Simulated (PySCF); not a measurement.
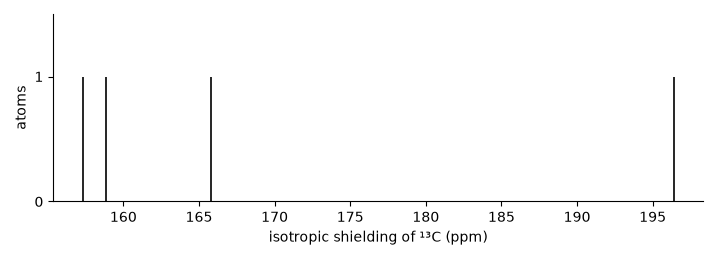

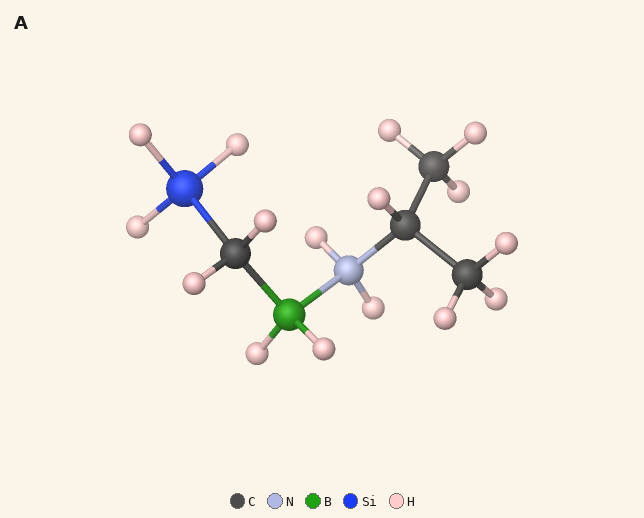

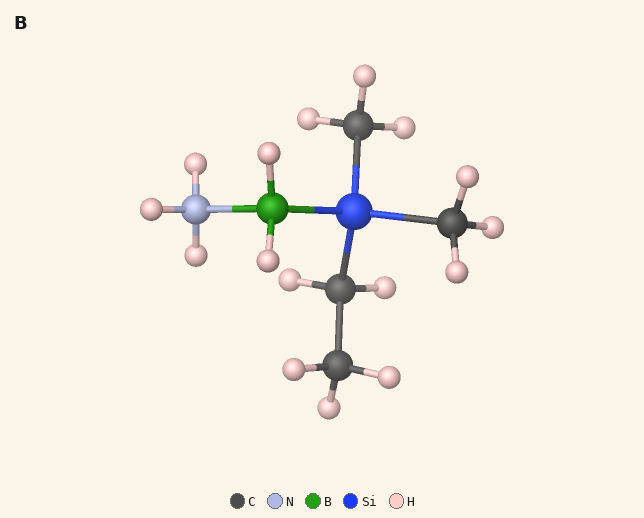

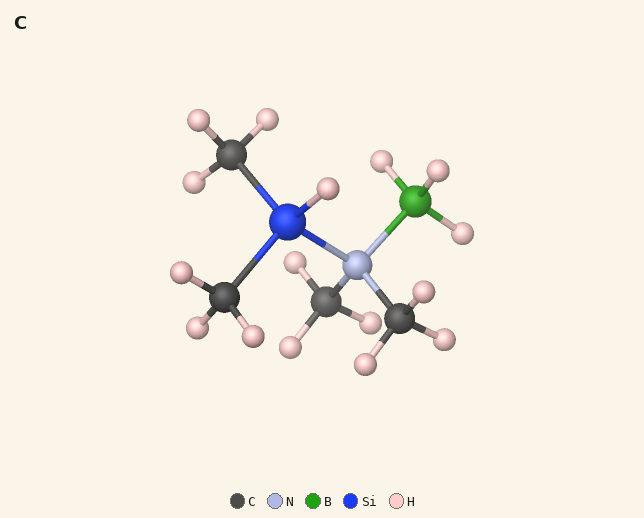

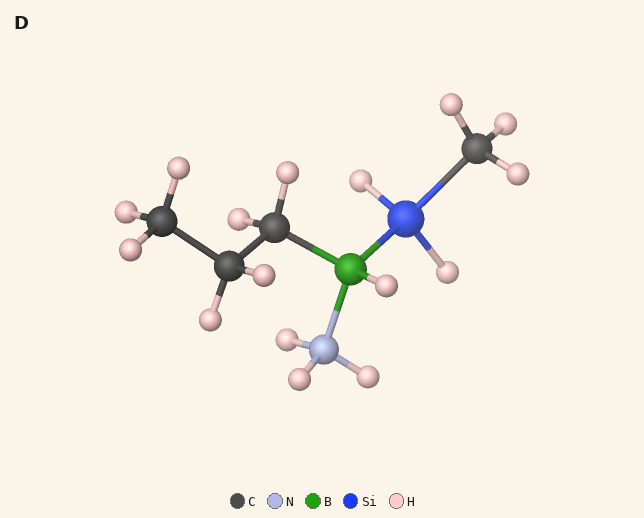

The sticks are computed shieldings of one of the molecules, for one fixed geometry (GFN2-xTB) with near-equal lines merged to their mean. Low shielding means a high chemical shift. Method: GIAO PBE0/pcSseg-1 NMR shielding, non-relativistic, gas phase (PySCF 2.14.0).

Match the spectrum to a structure.

Answer. D, `CCC[B@@H-]([NH3+])[SiH2]C`. Its 4 C atoms give lines at 157.3, 158.9, 165.8, 196.4 ppm.

The geometry is semi-empirical. Around B, Si such bond lengths and angles can be off by a tenth of an ångström or more and by several degrees, and values that hang on the shape move with them.

Time and hardware: 4 timed runs behind this (PBE0/pcSseg-1 NMR shielding; inputs of 23 atoms) needed 68 to 86 s of wall time each, on one thread of Arm Neoverse N1. The hosts were shared with other jobs.
